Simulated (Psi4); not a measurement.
# TPSS/def2-SVP run of C2H2N2S (1,3,4-Thiadiazole)

What is the vertical ionisation energy of C2H2N2S (1,3,4-Thiadiazole) at TPSS/def2-SVP? 

The results are computed with Psi4 1.11.

1 further run of the same task is left out (set aside as unsound or not needed).

### 1 Starting point

C2H2N2S has 7 atoms, charge 0, and is taken as a singlet. SMILES: `c1nncs1`. Geometry: relaxed at PBE0-D4/def2-TZVP.

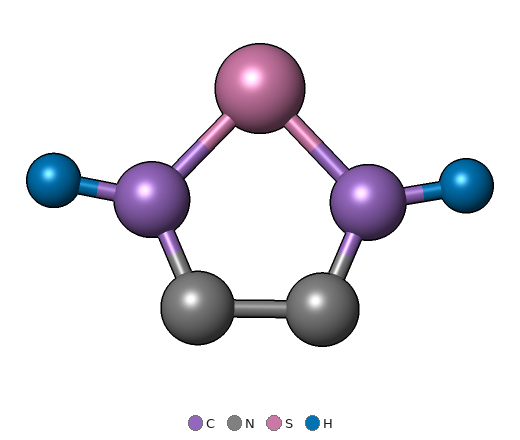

The structure, seen from a chosen angle (carbon purple, nitrogen grey, sulfur pink, hydrogen blue).

### 2 Energy and gradient at TPSS/def2-SVP

Input file c2h2n2s.inp:

```
memory 2200 mb

molecule mol {
  0 1
  C     -0.441870     0.687030     0.847880
  N     -1.253510    -0.118070     0.239750
  N     -0.637390    -0.855000    -0.710930
  C      0.627200    -0.591640    -0.801710
  S      1.175790     0.605040     0.293010
  H     -0.754010     1.354990     1.638180
  H      1.283780    -1.082350    -1.506180
  symmetry c1
}

set {
  basis def2-SVP
  reference rks
  puream true
  e_convergence 1e-09
  d_convergence 1e-08
  scf_type pk
  dft_radial_points 99
  dft_spherical_points 590
}

E, wfn = gradient("tpss", return_wfn=True)
oeprop(wfn, "LOWDIN_CHARGES", "QUADRUPOLE", "MULLIKEN_CHARGES", title="TPSS")
```

On the command line:

```bash
psi4 -i c2h2n2s.inp -o c2h2n2s.out -n 1
```

c2h2n2s.out:

```text
[...]
  Running in c1 symmetry.
[...]
  Nuclear repulsion =  208.478373458827093
[...]
  Multiplicity = 1
[...]
  Nalpha       = 22
  Nbeta        = 22
[...]
    Number of basis functions: 84
[...]
   @RKS iter   1:  -584.51071322653661    3.53758e-01   9.31322e-03 ADIIS/DIIS
[...]
   @RKS iter  14:  -584.86587376204761   -9.09495e-13   2.79398e-10 DIIS
[...]
  @RKS Final Energy:  -584.86587376204761
   => Energetics <=
    Nuclear Repulsion Energy =            208.4783734588270931
    One-Electron Energy =               -1214.9983968641017782
    Two-Electron Energy =                 472.7953481602394277
    DFT Exchange-Correlation Energy =     -51.1411985170122705
    Empirical Dispersion Energy =           0.0000000000000000
    VV10 Nonlocal Energy =                  0.0000000000000000
    Total Energy =                       -584.8658737620476131
[...]
  -Total Gradient:
     Atom            X                  Y                   Z
    ------   -----------------  -----------------  -----------------
       1        0.001623994570    -0.006559402751    -0.007348179648
       2        0.017520217389     0.006360308262     0.001584484655
       3        0.014409551281     0.010068781330     0.006376636263
       4       -0.007016764982     0.003789175572     0.005996910559
       5       -0.022655705320    -0.011662648302    -0.005643679917
       6        0.002090695467    -0.005810099645    -0.006693085332
       7       -0.005961294778     0.003819386055     0.005729581574
[...]
 Multipole Moments:
 ------------------------------------------------------------------------------------
     Multipole            Electronic (a.u.)      Nuclear  (a.u.)        Total (a.u.)
 ------------------------------------------------------------------------------------
 L = 1.  Multiply by 2.5417464519 to convert [e a0] to [Debye]
 Dipole X            :          0.8141145            0.2273919            1.0415064
 Dipole Y            :          0.4189154            0.1170480            0.5359635
 Dipole Z            :          0.2028940            0.0566405            0.2595346
 Magnitude           :                                                    1.1997294
 L = 2.  Multiply by 1.3450342976 to convert [e a0^2] to [Debye ang]
 Quadrupole XX       :       -173.4510040          144.7252677          -28.7257363
 Quadrupole XY       :        -35.3519621           32.7286855           -2.6232766
[...]
  Mulliken Charges: (a.u.)
   Center  Symbol    Alpha    Beta     Spin     Total
       1     C     2.99462  2.99462  0.00000  0.01075
       2     N     3.55073  3.55073  0.00000 -0.10146
       3     N     3.55073  3.55073  0.00000 -0.10147
       4     C     2.99462  2.99462  0.00000  0.01076
       5     S     7.97592  7.97592  0.00000  0.04816
       6     H     0.46668  0.46668  0.00000  0.06663
       7     H     0.46668  0.46668  0.00000  0.06663
   Total alpha = 22.00000, Total beta = 22.00000, Total charge = -0.00000
  Lowdin Charges: (a.u.)
[...]
```

Wall time 52 s (1 thread of Intel Xeon Platinum 8375C at 2.90GHz (Ice Lake), shared host); peak memory 1.3 GiB.

### 3 The doublet cation at the same level

Input file job.py:

```python
import psi4

psi4.set_memory(2200000000)
psi4.set_num_threads(1)
psi4.set_output_file('run.log', False)

geom = psi4.geometry("""
1 2
C     -0.441870     0.687030     0.847880
N     -1.253510    -0.118070     0.239750
N     -0.637390    -0.855000    -0.710930
C      0.627200    -0.591640    -0.801710
S      1.175790     0.605040     0.293010
H     -0.754010     1.354990     1.638180
H      1.283780    -1.082350    -1.506180
symmetry c1
""")

options = {'basis': 'def2-SVP', 'reference': 'uks', 'puream': True, 'e_convergence': 1e-09, 'd_convergence': 1e-08, 'scf_type': 'pk', 'dft_radial_points': 99, 'dft_spherical_points': 590, 'maxiter': 100}
psi4.set_options(options)

e, wfn = psi4.gradient("tpss", molecule=geom, return_wfn=True)
print('gradient / Eh bohr^-1')
print(e.np.round(6))
print(f'energy = {wfn.energy():.10f} Eh')
for k, v in sorted(psi4.core.scalar_variables().items()):
    print(f'{k:45s} {v:18.10f}')
```

On the command line:

```bash
python job.py
```

run.log, cut to the lines that bear on the results:

```text
[...]
  Running in c1 symmetry.
[...]
  Nuclear repulsion =  208.478373458827093
[...]
  Multiplicity = 2
[...]
  Nalpha       = 22
  Nbeta        = 21
[...]
    Number of basis functions: 84
[...]
   @UKS iter   1:  -584.13405134232812    7.30420e-01   8.56191e-03 DIIS/ADIIS
[...]
   @UKS iter  17:  -584.50684264061522   -5.00222e-12   3.12544e-09 DIIS
[...]
   @S^2 Observed:                7.547825964E-01
[...]
  @UKS Final Energy:  -584.50684264061522
   => Energetics <=
    Nuclear Repulsion Energy =            208.4783734588270931
    One-Electron Energy =               -1203.3504245342078320
    Two-Electron Energy =                 461.1246784477347660
    DFT Exchange-Correlation Energy =     -50.7594700129692313
    Empirical Dispersion Energy =           0.0000000000000000
    VV10 Nonlocal Energy =                  0.0000000000000000
    Total Energy =                       -584.5068426406152184
[...]
 Multipole Moments:
 ------------------------------------------------------------------------------------
     Multipole            Electronic (a.u.)      Nuclear  (a.u.)        Total (a.u.)
 ------------------------------------------------------------------------------------
 L = 1.  Multiply by 2.5417464519 to convert [e a0] to [Debye]
 Dipole X            :          0.1331340            0.2273919            0.3605259
 Dipole Y            :          0.0684970            0.1170480            0.1855451
 Dipole Z            :          0.0331942            0.0566405            0.0898348
 Magnitude           :                                                    0.4153025
[...]
  -Total Gradient:
     Atom            X                  Y                   Z
    ------   -----------------  -----------------  -----------------
       1        0.010584643131    -0.015257993553    -0.019059091452
       2       -0.035440991010     0.052952337800     0.065752849641
       3        0.047783698388    -0.046601000482    -0.062672907660
       4       -0.013615675733     0.013701325655     0.018297256957
       5       -0.006346503945    -0.003269221653    -0.001580799744
       6        0.003583308629    -0.006811239748    -0.008174148048
       7       -0.006536808874     0.005291795511     0.007439752090
[...]
```

The script printed:

```text
gradient / Eh bohr^-1
[[ 0.010585 -0.015258 -0.019059]
 [-0.035441  0.052952  0.065753]
 [ 0.047784 -0.046601 -0.062673]
 [-0.013616  0.013701  0.018297]
 [-0.006347 -0.003269 -0.001581]
 [ 0.003583 -0.006811 -0.008174]
 [-0.006537  0.005292  0.00744 ]]
energy = -584.5068426406 Eh
CURRENT ENERGY                                   -584.5068426406
CURRENT REFERENCE ENERGY                         -584.5068426406
DD SOLVATION ENERGY                                 0.0000000000
DFT FUNCTIONAL TOTAL ENERGY                      -584.5068426406
DFT TOTAL ENERGY                                 -584.5068426406
DFT VV10 ENERGY                                     0.0000000000
DFT XC ENERGY                                     -50.7594700130
GRID ELECTRONS ALPHA                               21.9999998033
GRID ELECTRONS BETA                                20.9999998266
GRID ELECTRONS TOTAL                               42.9999996299
NUCLEAR REPULSION ENERGY                          208.4783734588
ONE-ELECTRON ENERGY                             -1203.3504245342
PCM POLARIZATION ENERGY                             0.0000000000
PE ENERGY                                           0.0000000000
SCF ITERATION ENERGY                             -584.5068426406
SCF ITERATIONS                                     17.0000000000
SCF TOTAL ENERGY                                 -584.5068426406
TWO-ELECTRON ENERGY                               461.1246784477
XC GRID RADIAL POINTS                              99.0000000000
XC GRID SPHERICAL POINTS                          590.0000000000
XC GRID TOTAL POINTS                           381311.0000000000
```

It took 1.7 min on 1 thread of Intel Xeon Platinum 8375C at 2.90GHz (Ice Lake), shared host; peak memory 1.3 GiB.

### 4 Summary of results

Level: TPSS/def2-SVP.

| quantity | value |
| --- | --- |
| singlet C2H2N2S: total energy | -584.86587 Eh |
| singlet C2H2N2S: dipole moment | 3.05 D |
| singlet C2H2N2S: HOMO energy | -6.21 eV |
| singlet C2H2N2S: LUMO energy | -1.98 eV |
| singlet C2H2N2S: HOMO–LUMO gap | 4.22 eV |
| singlet C2H2N2S: largest force on an atom | 1.342 eV/Å |
| doublet cation: total energy | -584.50684 Eh |
| doublet cation: HOMO energy (highest over α and β) | -14.32 eV |
| doublet cation: LUMO energy (lowest over α and β) | -13.29 eV |
| doublet cation: ⟨S²⟩ | 0.755 |
| doublet cation: largest force on an atom | 4.708 eV/Å |
| vertical ionisation energy (to the doublet cation) | 9.770 eV |

In words: The vertical ionisation energy comes to 9.77 eV (225 kcal/mol). The largest force (singlet C2H2N2S) is 1.34 eV/Å: the shape isn't a stationary point for this species at this level. −ε(HOMO) before ionisation, 6.21 eV, is 3.56 eV below this ionisation energy. Mulliken charges (singlet C2H2N2S) run from -0.10 on N3 to +0.07 on H6.
